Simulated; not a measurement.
# ZrN/CdO/Ta, plane by plane

A film of CdO between ZrN and Ta, with empty space beyond the electrodes. The picture shows the structure after relaxing the atoms with PBE.

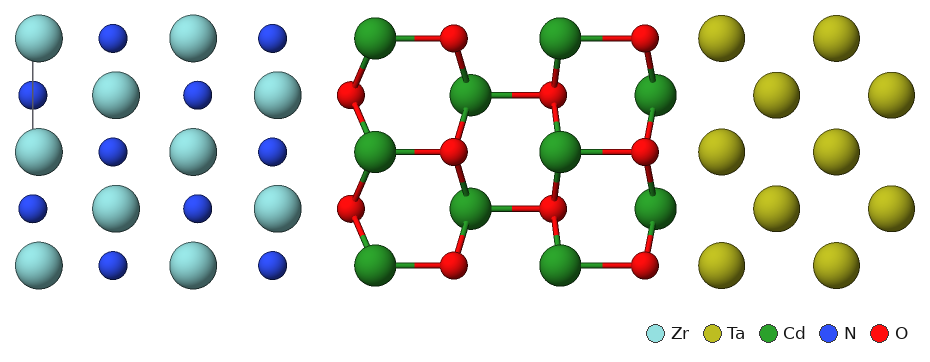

CdO has the rock-salt structure here. Left to right the picture shows four planes of ZrN, four planes that hold Cd and O, and four planes of Ta. From its first to its last plane the CdO film measures 8.23 Å. Next to it the electrodes' nearest planes stand 2.52 Å away on the left and 2.05 Å on the right. The film's planes are no longer flat: the atoms of one plane differ in height by up to 0.70 Å. To share one net in the plane, the materials are stretched (+) or compressed (−) along the interface: CdO by −3.5 % and Ta by −1.7 %.

| plane | atoms | distance to the next (Å) |
| --- | --- | --- |
| 1 | 1 N and 1 Zr | 2.25 |
| 2 | 1 N and 1 Zr | 2.32 |
| 3 | 1 N and 1 Zr | 2.28 |
| 4 | 1 N and 1 Zr | 2.52 |
| 5 | 1 O and 1 Cd | 2.84 |
| 6 | 1 O and 1 Cd | 2.71 |
| 7 | 1 O and 1 Cd | 2.68 |
| 8 | 1 O and 1 Cd | 2.05 |
| 9 | 1 Ta | 1.57 |
| 10 | 1 Ta | 1.71 |
| 11 | 1 Ta | 1.58 |
| 12 | 1 Ta |  |

Measured cost: 5.1 min on 4 threads of Arm Neoverse V2, shared host (relaxation of atoms, PBE, ZrTaCdNO, 20 atoms, k-mesh 8×8×1, cutoff 420 eV).
